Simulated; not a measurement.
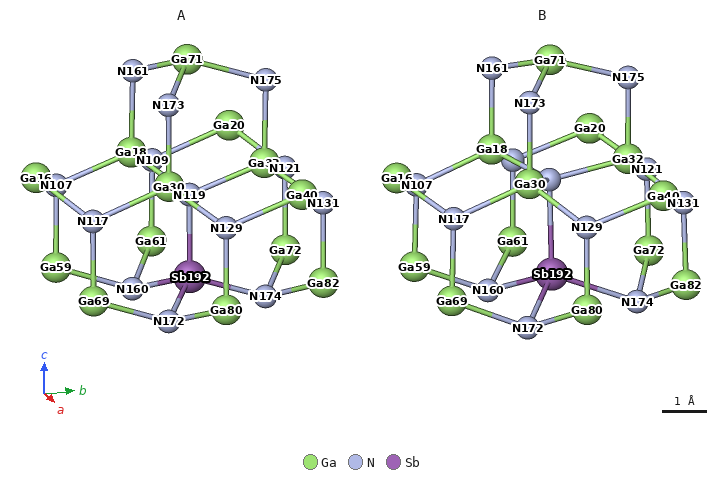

Two geometries of a defect cell of composition Ga$_{95}$N$_{96}$Sb, drawn at one scale. One is the start of a relaxation, the other its converged end. A ball-and-stick model of the atoms within 4.2 Å of the atom that moves most (axes of the cell of the calculation (origin shifted)), seen slightly off an axis.

Theory: DFT, PBEsol, PAW, plane waves. (plane-wave cutoff 420 eV; k-point mesh 1 × 1 × 1; mesh shifted by (0.25, 0.25, 0.25); no spin polarisation; atoms relaxed in a fixed cell; force threshold 0.03 eV/Å; at most 80 steps)

**Which geometry has the lower energy?**

Structure B is the relaxed one. The largest move is that of N119, 0.36 Å along +c. By element the largest moves are N 0.36 Å, Ga 0.11 Å, Sb 0.06 Å. The cell doesn't change. Near-neighbour distances that change, for instance: N119–Sb192 1.963 → 2.260 Å, N174–Sb192 1.929 → 2.203 Å, N172–Sb192 1.916 → 2.174 Å, N160–Sb192 1.964 → 2.166 Å. Among the angles between lasting bonds that change: Ga32–N119–Sb192 109.2° → 99.6°, N119–Ga32–N175 110.5° → 101.1°, Ga18–N119–Ga30 108.5° → 116.7°. After 5 geometry steps the energy has fallen by 3.165 eV per cell of the calculation. The largest force component goes from 2.4 to 0.014 eV/Å. Cost: 15 s on 1 × NVIDIA GB200 with 8 threads of Arm Neoverse-V2, peak memory 2.8 GiB.
